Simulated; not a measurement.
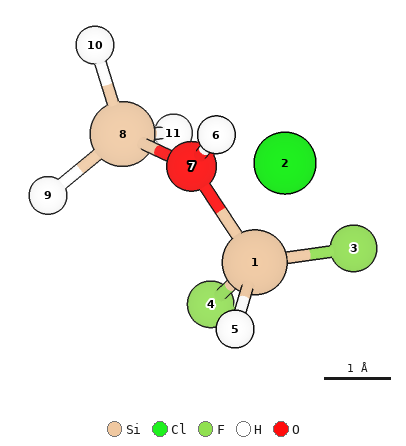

**Figure 1.** The input geometry (ball-and-stick view, seen at an oblique angle; atoms are numbered from 1 in the order of the input).

## Molecular dynamics of Si$_{2}$H$_{5}$ClOF$_{2}$ (part 1 of 4)

- system: Si$_{2}$H$_{5}$ClOF$_{2}$
- method: RKS B3LYP-D4/def2-SVP

It belongs to a series of runs on one base structure; here: dynamics from the highest image of the converged band. Figures and captions count atoms from 1; the log counts them from 0 in places.

**Input file**
```yaml
crystal:
  periodic: [false, false, false]
  atoms:
    - { symbol: Si, position_ang: [-0.263366, 0.035844, -1.424017] }
    - { symbol: Cl, position_ang: [2.262823, 0.010798, -1.667438] }
    - { symbol: F, position_ang: [-0.284989, 1.546377, -1.972822] }
    - { symbol: F, position_ang: [-1.776494, -0.07431, -0.786075] }
    - { symbol: H, position_ang: [-0.252056, -1.081514, -2.365431] }
    - { symbol: H, position_ang: [1.515713, -0.046653, -0.173987] }
    - { symbol: O, position_ang: [0.45856, -0.072275, 0.188599] }
    - { symbol: Si, position_ang: [-0.298023, -0.07736, 1.755746] }
    - { symbol: H, position_ang: [-1.109587, -1.309295, 1.869504] }
    - { symbol: H, position_ang: [0.852742, -0.087144, 2.690447] }
    - { symbol: H, position_ang: [-1.105224, 1.155432, 1.885375] }
basis:
  gaussian: { orbitals: def2-SVP }
hamiltonian:
  xc: b3lyp
  dispersion: d4
md:
  timestep: 0.5
  n_steps: 200
  ensemble: nve
  temperature: 100.0
  initial_velocities: maxwell_boltzmann
  seed: 9129
```

Run on 4 threads of Arm Neoverse N1, 16 GiB of memory available, shared host.

Command:
```bash
dft run input.yaml --threads 4 --pin off --max-ram 5120MiB --backend cpu --events-out ev --progress --plain --runs-dir out
```

**The program's output**
```
Engine: dft, aarch64-unknown-linux-gnu
Functional definition: B3LYP
  parameter a0 = 0.2
  parameter ax = 0.72
  parameter ac = 0.81
  exchange = (1 - a0 - ax)*slater_x + ax*b88_x + a0*exact_x
  correlation = (1 - ac)*vwn_rpa_c + ac*lyp_c
1205 factors; integrals over basis functions are off by at most 4.0e-4 eV
mean field evaluation 1: about -35826.3256 eV, gradient 5.7e1 eV
mean field evaluation 2: about -35819.5139 eV, gradient 8.7e1 eV
mean field evaluation 4: about -35831.5167 eV, gradient 3.2e0 eV
mean field evaluation 8: about -35831.5494 eV, gradient 3.0e-2 eV
mean field -35831.54939827 eV, -1316.7851528898 hartree, gradient 2.6e-5 eV, S^2 0.000000; 0 other end points of the search recorded, 0 dependent functions left out
the calculation of the forces begins
reference -35831.54966832 eV, -1316.7851628140 hartree; 38, 38 occupied and 83, 83 virtual orbitals, 1205 factors
md step     0: t =     0.00 fs  T =   100.0 K  F+E_penalty+E_count = -35832.01211675 eV  E_kin = 0.116334 eV  conserved = -35831.89578275 eV  (26 SCF iters)
these checks for a lower state are left out or cut short: starts, cluster_reference, orbital_swaps, neighbouring_geometries, increment
1205 factors; integrals over basis functions are off by at most 3.9e-4 eV
mean field evaluation 16: about -35831.5353 eV, gradient 4.4e-1 eV
mean field -35831.54819319 eV, -1316.7851086039 hartree, gradient 1.6e-5 eV, S^2 0.000000; 0 other end points of the search recorded, 0 dependent functions left out
the calculation of the forces begins
reference -35831.54846297 eV, -1316.7851185184 hartree; 38, 38 occupied and 83, 83 virtual orbitals, 1205 factors
md step     1: t =     0.50 fs  T =    99.0 K  F+E_penalty+E_count = -35832.01096505 eV  E_kin = 0.115190 eV  conserved = -35831.89577502 eV  (24 SCF iters)
[... from here on the SCF iterations and repeated set-up lines of each step are left out, up to the last step ...]
md step     2: t =     1.00 fs  T =    96.2 K  F+E_penalty+E_count = -35832.00765779 eV  E_kin = 0.111910 eV  conserved = -35831.89574801 eV  (24 SCF iters)
md step     3: t =     1.50 fs  T =    91.9 K  F+E_penalty+E_count = -35832.00262887 eV  E_kin = 0.106923 eV  conserved = -35831.89570567 eV  (24 SCF iters)
md step     4: t =     2.00 fs  T =    86.7 K  F+E_penalty+E_count = -35831.99655093 eV  E_kin = 0.100895 eV  conserved = -35831.89565548 eV  (24 SCF iters)
md step     5: t =     2.50 fs  T =    81.3 K  F+E_penalty+E_count = -35831.99021808 eV  E_kin = 0.094612 eV  conserved = -35831.89560657 eV  (24 SCF iters)
md step     6: t =     3.00 fs  T =    76.4 K  F+E_penalty+E_count = -35831.98439793 eV  E_kin = 0.088829 eV  conserved = -35831.89556893 eV  (24 SCF iters)
md step     7: t =     3.50 fs  T =    72.3 K  F+E_penalty+E_count = -35831.97968116 eV  E_kin = 0.084131 eV  conserved = -35831.89554981 eV  (24 SCF iters)
md step     8: t =     4.00 fs  T =    69.5 K  F+E_penalty+E_count = -35831.97636916 eV  E_kin = 0.080817 eV  conserved = -35831.89555204 eV  (24 SCF iters)
md step     9: t =     4.50 fs  T =    67.8 K  F+E_penalty+E_count = -35831.97442777 eV  E_kin = 0.078854 eV  conserved = -35831.89557364 eV  (24 SCF iters)
md step    10: t =     5.00 fs  T =    67.0 K  F+E_penalty+E_count = -35831.97351793 eV  E_kin = 0.077910 eV  conserved = -35831.89560827 eV  (24 SCF iters)
md step    11: t =     5.50 fs  T =    66.6 K  F+E_penalty+E_count = -35831.97309463 eV  E_kin = 0.077448 eV  conserved = -35831.89564683 eV  (24 SCF iters)
md step    12: t =     6.00 fs  T =    66.1 K  F+E_penalty+E_count = -35831.97254677 eV  E_kin = 0.076867 eV  conserved = -35831.89568027 eV  (24 SCF iters)
md step    13: t =     6.50 fs  T =    65.0 K  F+E_penalty+E_count = -35831.97134075 eV  E_kin = 0.075639 eV  conserved = -35831.89570132 eV  (24 SCF iters)
md step    14: t =     7.00 fs  T =    63.1 K  F+E_penalty+E_count = -35831.96913576 eV  E_kin = 0.073430 eV  conserved = -35831.89570570 eV  (24 SCF iters)
md step    15: t =     7.50 fs  T =    60.3 K  F+E_penalty+E_count = -35831.96584993 eV  E_kin = 0.070157 eV  conserved = -35831.89569319 eV  (24 SCF iters)
md step    16: t =     8.00 fs  T =    56.7 K  F+E_penalty+E_count = -35831.96166819 eV  E_kin = 0.066002 eV  conserved = -35831.89566660 eV  (24 SCF iters)
md step    17: t =     8.50 fs  T =    52.8 K  F+E_penalty+E_count = -35831.95700035 eV  E_kin = 0.061369 eV  conserved = -35831.89563095 eV  (24 SCF iters)
md step    18: t =     9.00 fs  T =    48.8 K  F+E_penalty+E_count = -35831.95240291 eV  E_kin = 0.056810 eV  conserved = -35831.89559241 eV  (24 SCF iters)
md step    19: t =     9.50 fs  T =    45.5 K  F+E_penalty+E_count = -35831.94848315 eV  E_kin = 0.052926 eV  conserved = -35831.89555756 eV  (24 SCF iters)
md step    20: t =    10.00 fs  T =    43.2 K  F+E_penalty+E_count = -35831.94579967 eV  E_kin = 0.050269 eV  conserved = -35831.89553065 eV  (24 SCF iters)
md step    21: t =    10.50 fs  T =    42.3 K  F+E_penalty+E_count = -35831.94478032 eV  E_kin = 0.049264 eV  conserved = -35831.89551612 eV  (27 SCF iters)
md step    22: t =    11.00 fs  T =    43.1 K  F+E_penalty+E_count = -35831.94565692 eV  E_kin = 0.050141 eV  conserved = -35831.89551614 eV  (24 SCF iters)
md step    23: t =    11.50 fs  T =    45.5 K  F+E_penalty+E_count = -35831.94843045 eV  E_kin = 0.052899 eV  conserved = -35831.89553099 eV  (24 SCF iters)
md step    24: t =    12.00 fs  T =    49.3 K  F+E_penalty+E_count = -35831.95286630 eV  E_kin = 0.057307 eV  conserved = -35831.89555906 eV  (24 SCF iters)
md step    25: t =    12.50 fs  T =    54.1 K  F+E_penalty+E_count = -35831.95852032 eV  E_kin = 0.062923 eV  conserved = -35831.89559688 eV  (24 SCF iters)
md step    26: t =    13.00 fs  T =    59.4 K  F+E_penalty+E_count = -35831.96479353 eV  E_kin = 0.069154 eV  conserved = -35831.89563910 eV  (24 SCF iters)
md step    27: t =    13.50 fs  T =    64.8 K  F+E_penalty+E_count = -35831.97101342 eV  E_kin = 0.075333 eV  conserved = -35831.89568075 eV  (24 SCF iters)
md step    28: t =    14.00 fs  T =    69.5 K  F+E_penalty+E_count = -35831.97652675 eV  E_kin = 0.080812 eV  conserved = -35831.89571495 eV  (24 SCF iters)
md step    29: t =    14.50 fs  T =    73.1 K  F+E_penalty+E_count = -35831.98080176 eV  E_kin = 0.085066 eV  conserved = -35831.89573586 eV  (24 SCF iters)
md step    30: t =    15.00 fs  T =    75.5 K  F+E_penalty+E_count = -35831.98351751 eV  E_kin = 0.087778 eV  conserved = -35831.89573983 eV  (24 SCF iters)
md step    31: t =    15.50 fs  T =    76.4 K  F+E_penalty+E_count = -35831.98462340 eV  E_kin = 0.088898 eV  conserved = -35831.89572561 eV  (24 SCF iters)
md step    32: t =    16.00 fs  T =    76.2 K  F+E_penalty+E_count = -35831.98435494 eV  E_kin = 0.088659 eV  conserved = -35831.89569548 eV  (24 SCF iters)
md step    33: t =    16.50 fs  T =    75.2 K  F+E_penalty+E_count = -35831.98319404 eV  E_kin = 0.087538 eV  conserved = -35831.89565571 eV  (24 SCF iters)
md step    34: t =    17.00 fs  T =    74.1 K  F+E_penalty+E_count = -35831.98177308 eV  E_kin = 0.086159 eV  conserved = -35831.89561458 eV  (24 SCF iters)
md step    35: t =    17.50 fs  T =    73.2 K  F+E_penalty+E_count = -35831.98074148 eV  E_kin = 0.085160 eV  conserved = -35831.89558158 eV  (24 SCF iters)
md step    36: t =    18.00 fs  T =    73.1 K  F+E_penalty+E_count = -35831.98061969 eV  E_kin = 0.085055 eV  conserved = -35831.89556442 eV  (24 SCF iters)
md step    37: t =    18.50 fs  T =    74.0 K  F+E_penalty+E_count = -35831.98167857 eV  E_kin = 0.086111 eV  conserved = -35831.89556726 eV  (24 SCF iters)
md step    38: t =    19.00 fs  T =    75.9 K  F+E_penalty+E_count = -35831.98387487 eV  E_kin = 0.088285 eV  conserved = -35831.89558945 eV  (24 SCF iters)
md step    39: t =    19.50 fs  T =    78.4 K  F+E_penalty+E_count = -35831.98686092 eV  E_kin = 0.091235 eV  conserved = -35831.89562575 eV  (24 SCF iters)
md step    40: t =    20.00 fs  T =    81.1 K  F+E_penalty+E_count = -35831.99006598 eV  E_kin = 0.094398 eV  conserved = -35831.89566777 eV  (24 SCF iters)
md step    41: t =    20.50 fs  T =    83.5 K  F+E_penalty+E_count = -35831.99282681 eV  E_kin = 0.097120 eV  conserved = -35831.89570639 eV  (24 SCF iters)
md step    42: t =    21.00 fs  T =    84.9 K  F+E_penalty+E_count = -35831.99453236 eV  E_kin = 0.098799 eV  conserved = -35831.89573331 eV  (24 SCF iters)
md step    43: t =    21.50 fs  T =    85.1 K  F+E_penalty+E_count = -35831.99475062 eV  E_kin = 0.099007 eV  conserved = -35831.89574354 eV  (24 SCF iters)
md step    44: t =    22.00 fs  T =    83.9 K  F+E_penalty+E_count = -35831.99330899 eV  E_kin = 0.097573 eV  conserved = -35831.89573588 eV  (27 SCF iters)
md step    45: t =    22.50 fs  T =    81.3 K  F+E_penalty+E_count = -35831.99031800 eV  E_kin = 0.094606 eV  conserved = -35831.89571196 eV  (24 SCF iters)
md step    46: t =    23.00 fs  T =    77.8 K  F+E_penalty+E_count = -35831.98614343 eV  E_kin = 0.090466 eV  conserved = -35831.89567699 eV  (24 SCF iters)
md step    47: t =    23.50 fs  T =    73.7 K  F+E_penalty+E_count = -35831.98133397 eV  E_kin = 0.085697 eV  conserved = -35831.89563657 eV  (24 SCF iters)
md step    48: t =    24.00 fs  T =    69.6 K  F+E_penalty+E_count = -35831.97652906 eV  E_kin = 0.080932 eV  conserved = -35831.89559702 eV  (24 SCF iters)
md step    49: t =    24.50 fs  T =    66.0 K  F+E_penalty+E_count = -35831.97235848 eV  E_kin = 0.076795 eV  conserved = -35831.89556348 eV  (24 SCF iters)
md step    50: t =    25.00 fs  T =    63.4 K  F+E_penalty+E_count = -35831.96935352 eV  E_kin = 0.073813 eV  conserved = -35831.89554075 eV  (24 SCF iters)
md step    51: t =    25.50 fs  T =    62.2 K  F+E_penalty+E_count = -35831.96787491 eV  E_kin = 0.072343 eV  conserved = -35831.89553153 eV  (24 SCF iters)
md step    52: t =    26.00 fs  T =    62.3 K  F+E_penalty+E_count = -35831.96806907 eV  E_kin = 0.072532 eV  conserved = -35831.89553672 eV  (24 SCF iters)
md step    53: t =    26.50 fs  T =    63.9 K  F+E_penalty+E_count = -35831.96985343 eV  E_kin = 0.074298 eV  conserved = -35831.89555535 eV  (23 SCF iters)
md step    54: t =    27.00 fs  T =    66.5 K  F+E_penalty+E_count = -35831.97293226 eV  E_kin = 0.077347 eV  conserved = -35831.89558480 eV  (23 SCF iters)
md step    55: t =    27.50 fs  T =    69.8 K  F+E_penalty+E_count = -35831.97684069 eV  E_kin = 0.081220 eV  conserved = -35831.89562027 eV  (23 SCF iters)
md step    56: t =    28.00 fs  T =    73.4 K  F+E_penalty+E_count = -35831.98101533 eV  E_kin = 0.085359 eV  conserved = -35831.89565630 eV  (23 SCF iters)
md step    57: t =    28.50 fs  T =    76.7 K  F+E_penalty+E_count = -35831.98488277 eV  E_kin = 0.089195 eV  conserved = -35831.89568775 eV  (24 SCF iters)
md step    58: t =    29.00 fs  T =    79.3 K  F+E_penalty+E_count = -35831.98795285 eV  E_kin = 0.092244 eV  conserved = -35831.89570837 eV  (24 SCF iters)
md step    59: t =    29.50 fs  T =    81.0 K  F+E_penalty+E_count = -35831.98990999 eV  E_kin = 0.094196 eV  conserved = -35831.89571388 eV  (24 SCF iters)
md step    60: t =    30.00 fs  T =    81.6 K  F+E_penalty+E_count = -35831.99067888 eV  E_kin = 0.094976 eV  conserved = -35831.89570242 eV  (24 SCF iters)
md step    61: t =    30.50 fs  T =    81.5 K  F+E_penalty+E_count = -35831.99045118 eV  E_kin = 0.094776 eV  conserved = -35831.89567537 eV  (24 SCF iters)
md step    62: t =    31.00 fs  T =    80.8 K  F+E_penalty+E_count = -35831.98966072 eV  E_kin = 0.094023 eV  conserved = -35831.89563770 eV  (24 SCF iters)
md step    63: t =    31.50 fs  T =    80.2 K  F+E_penalty+E_count = -35831.98890443 eV  E_kin = 0.093307 eV  conserved = -35831.89559739 eV  (23 SCF iters)
md step    64: t =    32.00 fs  T =    80.2 K  F+E_penalty+E_count = -35831.98881909 eV  E_kin = 0.093256 eV  conserved = -35831.89556338 eV  (23 SCF iters)
md step    65: t =    32.50 fs  T =    81.1 K  F+E_penalty+E_count = -35831.98993997 eV  E_kin = 0.094396 eV  conserved = -35831.89554388 eV  (23 SCF iters)
md step    66: t =    33.00 fs  T =    83.4 K  F+E_penalty+E_count = -35831.99257300 eV  E_kin = 0.097029 eV  conserved = -35831.89554408 eV  (23 SCF iters)
md step    67: t =    33.50 fs  T =    86.9 K  F+E_penalty+E_count = -35831.99671470 eV  E_kin = 0.101150 eV  conserved = -35831.89556462 eV  (27 SCF iters)
md step    68: t =    34.00 fs  T =    91.5 K  F+E_penalty+E_count = -35832.00204211 eV  E_kin = 0.106441 eV  conserved = -35831.89560138 eV  (24 SCF iters)
md step    69: t =    34.50 fs  T =    96.6 K  F+E_penalty+E_count = -35832.00797631 eV  E_kin = 0.112330 eV  conserved = -35831.89564659 eV  (23 SCF iters)
md step    70: t =    35.00 fs  T =   101.5 K  F+E_penalty+E_count = -35832.01380295 eV  E_kin = 0.118112 eV  conserved = -35831.89569112 eV  (23 SCF iters)
md step    71: t =    35.50 fs  T =   105.8 K  F+E_penalty+E_count = -35832.01881760 eV  E_kin = 0.123091 eV  conserved = -35831.89572626 eV  (24 SCF iters)
md step    72: t =    36.00 fs  T =   108.9 K  F+E_penalty+E_count = -35832.02246183 eV  E_kin = 0.126716 eV  conserved = -35831.89574571 eV  (24 SCF iters)
md step    73: t =    36.50 fs  T =   110.6 K  F+E_penalty+E_count = -35832.02442070 eV  E_kin = 0.128674 eV  conserved = -35831.89574688 eV  (24 SCF iters)
md step    74: t =    37.00 fs  T =   110.8 K  F+E_penalty+E_count = -35832.02466514 eV  E_kin = 0.128934 eV  conserved = -35831.89573084 eV  (24 SCF iters)
md step    75: t =    37.50 fs  T =   109.8 K  F+E_penalty+E_count = -35832.02343848 eV  E_kin = 0.127737 eV  conserved = -35831.89570160 eV  (24 SCF iters)
md step    76: t =    38.00 fs  T =   107.9 K  F+E_penalty+E_count = -35832.02119685 eV  E_kin = 0.125532 eV  conserved = -35831.89566451 eV  (24 SCF iters)
md step    77: t =    38.50 fs  T =   105.6 K  F+E_penalty+E_count = -35832.01852254 eV  E_kin = 0.122896 eV  conserved = -35831.89562648 eV  (24 SCF iters)
md step    78: t =    39.00 fs  T =   103.5 K  F+E_penalty+E_count = -35832.01602248 eV  E_kin = 0.120431 eV  conserved = -35831.89559194 eV  (24 SCF iters)
md step    79: t =    39.50 fs  T =   102.0 K  F+E_penalty+E_count = -35832.01423933 eV  E_kin = 0.118673 eV  conserved = -35831.89556657 eV  (24 SCF iters)
md step    80: t =    40.00 fs  T =   101.4 K  F+E_penalty+E_count = -35832.01357232 eV  E_kin = 0.118019 eV  conserved = -35831.89555368 eV  (24 SCF iters)
md step    81: t =    40.50 fs  T =   102.0 K  F+E_penalty+E_count = -35832.01422672 eV  E_kin = 0.118672 eV  conserved = -35831.89555434 eV  (24 SCF iters)
md step    82: t =    41.00 fs  T =   103.7 K  F+E_penalty+E_count = -35832.01619246 eV  E_kin = 0.120624 eV  conserved = -35831.89556802 eV  (24 SCF iters)
md step    83: t =    41.50 fs  T =   106.3 K  F+E_penalty+E_count = -35832.01925183 eV  E_kin = 0.123659 eV  conserved = -35831.89559253 eV  (24 SCF iters)
md step    84: t =    42.00 fs  T =   109.5 K  F+E_penalty+E_count = -35832.02301600 eV  E_kin = 0.127392 eV  conserved = -35831.89562416 eV  (24 SCF iters)
md step    85: t =    42.50 fs  T =   112.9 K  F+E_penalty+E_count = -35832.02698582 eV  E_kin = 0.131329 eV  conserved = -35831.89565713 eV  (24 SCF iters)
md step    86: t =    43.00 fs  T =   116.0 K  F+E_penalty+E_count = -35832.03063577 eV  E_kin = 0.134949 eV  conserved = -35831.89568702 eV  (24 SCF iters)
md step    87: t =    43.50 fs  T =   118.4 K  F+E_penalty+E_count = -35832.03350122 eV  E_kin = 0.137794 eV  conserved = -35831.89570755 eV  (24 SCF iters)
md step    88: t =    44.00 fs  T =   120.0 K  F+E_penalty+E_count = -35832.03527001 eV  E_kin = 0.139556 eV  conserved = -35831.89571428 eV  (24 SCF iters)
md step    89: t =    44.50 fs  T =   120.5 K  F+E_penalty+E_count = -35832.03585250 eV  E_kin = 0.140148 eV  conserved = -35831.89570456 eV  (24 SCF iters)
md step    90: t =    45.00 fs  T =   120.1 K  F+E_penalty+E_count = -35832.03541913 eV  E_kin = 0.139740 eV  conserved = -35831.89567869 eV  (27 SCF iters)
md step    91: t =    45.50 fs  T =   119.3 K  F+E_penalty+E_count = -35832.03439052 eV  E_kin = 0.138750 eV  conserved = -35831.89564074 eV  (24 SCF iters)
md step    92: t =    46.00 fs  T =   118.4 K  F+E_penalty+E_count = -35832.03337334 eV  E_kin = 0.137776 eV  conserved = -35831.89559778 eV  (24 SCF iters)
md step    93: t =    46.50 fs  T =   118.2 K  F+E_penalty+E_count = -35832.03304869 eV  E_kin = 0.137490 eV  conserved = -35831.89555882 eV  (23 SCF iters)
md step    94: t =    47.00 fs  T =   119.1 K  F+E_penalty+E_count = -35832.03403196 eV  E_kin = 0.138499 eV  conserved = -35831.89553266 eV  (23 SCF iters)
md step    95: t =    47.50 fs  T =   121.4 K  F+E_penalty+E_count = -35832.03673496 eV  E_kin = 0.141209 eV  conserved = -35831.89552550 eV  (24 SCF iters)
md step    96: t =    48.00 fs  T =   125.3 K  F+E_penalty+E_count = -35832.04126649 eV  E_kin = 0.145726 eV  conserved = -35831.89554040 eV  (24 SCF iters)
md step    97: t =    48.50 fs  T =   130.5 K  F+E_penalty+E_count = -35832.04739367 eV  E_kin = 0.151819 eV  conserved = -35831.89557421 eV  (24 SCF iters)
md step    98: t =    49.00 fs  T =   136.6 K  F+E_penalty+E_count = -35832.05458385 eV  E_kin = 0.158963 eV  conserved = -35831.89562056 eV  (24 SCF iters)
md step    99: t =    49.50 fs  T =   143.1 K  F+E_penalty+E_count = -35832.06210863 eV  E_kin = 0.166439 eV  conserved = -35831.89566988 eV  (24 SCF iters)
md step   100: t =    50.00 fs  T =   149.1 K  F+E_penalty+E_count = -35832.06918966 eV  E_kin = 0.173477 eV  conserved = -35831.89571283 eV  (24 SCF iters)
md step   101: t =    50.50 fs  T =   154.2 K  F+E_penalty+E_count = -35832.07514609 eV  E_kin = 0.179404 eV  conserved = -35831.89574183 eV  (24 SCF iters)
md step   102: t =    51.00 fs  T =   158.0 K  F+E_penalty+E_count = -35832.07951306 eV  E_kin = 0.183760 eV  conserved = -35831.89575276 eV  (24 SCF iters)
md step   103: t =    51.50 fs  T =   160.2 K  F+E_penalty+E_count = -35832.08210834 eV  E_kin = 0.186363 eV  conserved = -35831.89574527 eV  (24 SCF iters)
md step   104: t =    52.00 fs  T =   161.0 K  F+E_penalty+E_count = -35832.08304057 eV  E_kin = 0.187318 eV  conserved = -35831.89572228 eV  (24 SCF iters)
md step   105: t =    52.50 fs  T =   160.7 K  F+E_penalty+E_count = -35832.08266567 eV  E_kin = 0.186977 eV  conserved = -35831.89568889 eV  (24 SCF iters)
md step   106: t =    53.00 fs  T =   159.8 K  F+E_penalty+E_count = -35832.08150754 eV  E_kin = 0.185856 eV  conserved = -35831.89565187 eV  (24 SCF iters)
```

The B3LYP-D4/def2-SVP dynamics run behind this (11 atoms in its input) took 11 min on 4 threads of Arm Neoverse N1. The machine was shared with other jobs. The program was a development build.
